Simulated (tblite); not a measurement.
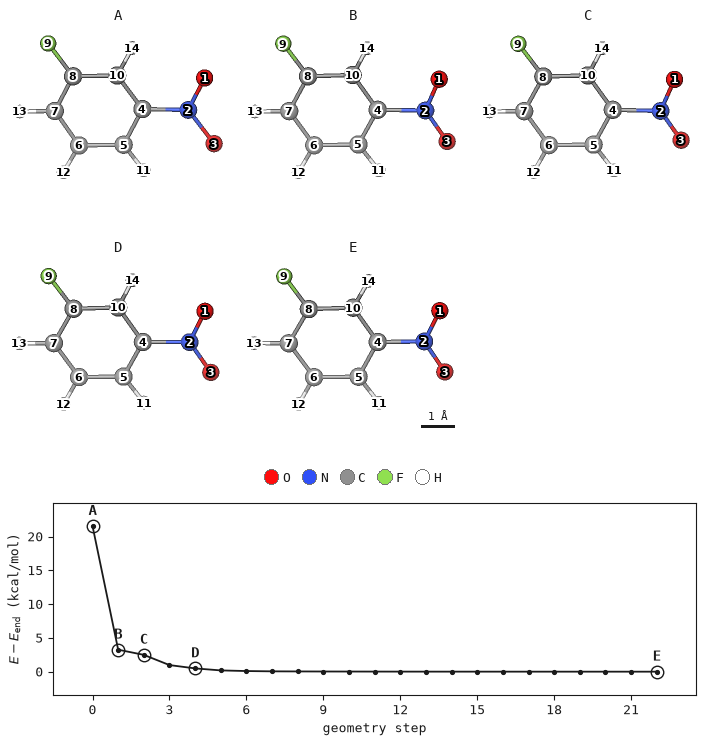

Frames of a relaxation of C$_{6}$H$_{4}$FNO$_{2}$, marked on the history of the run. A ball-and-stick model, seen at a tilt.

The calculation used tblite 0.8.0, GFN2-xTB geometry optimisation, gas phase. 

What happens along the run?

After 22 geometry steps the energy has fallen by 21.6 kcal/mol. The largest move after the best rigid fit is that of O3, 0.18 Å. By element the largest moves are O 0.18 Å, H 0.05 Å, F 0.05 Å, N 0.04 Å, C 0.04 Å. Near-neighbour distances that change, for instance: N2–O3 1.385 → 1.211 Å, O1–N2 1.265 → 1.210 Å, N2–C4 1.422 → 1.448 Å, C10–H14 1.096 → 1.079 Å. Among the angles between lasting bonds that change: O3–N2–C4 123.0° → 117.4°, C6–C7–C8 123.0° → 119.2°, O1–N2–O3 121.2° → 125.1°. From step 0 to 1: O3 moves most (0.10 Å), energy −18.3 kcal/mol. From step 1 to 2: O3 moves most (0.05 Å), energy −0.77 kcal/mol. From step 2 to 4: N2 moves most (0.04 Å), energy −2.00 kcal/mol. From step 4 to 22: H14 moves most (0.04 Å), energy −0.48 kcal/mol.
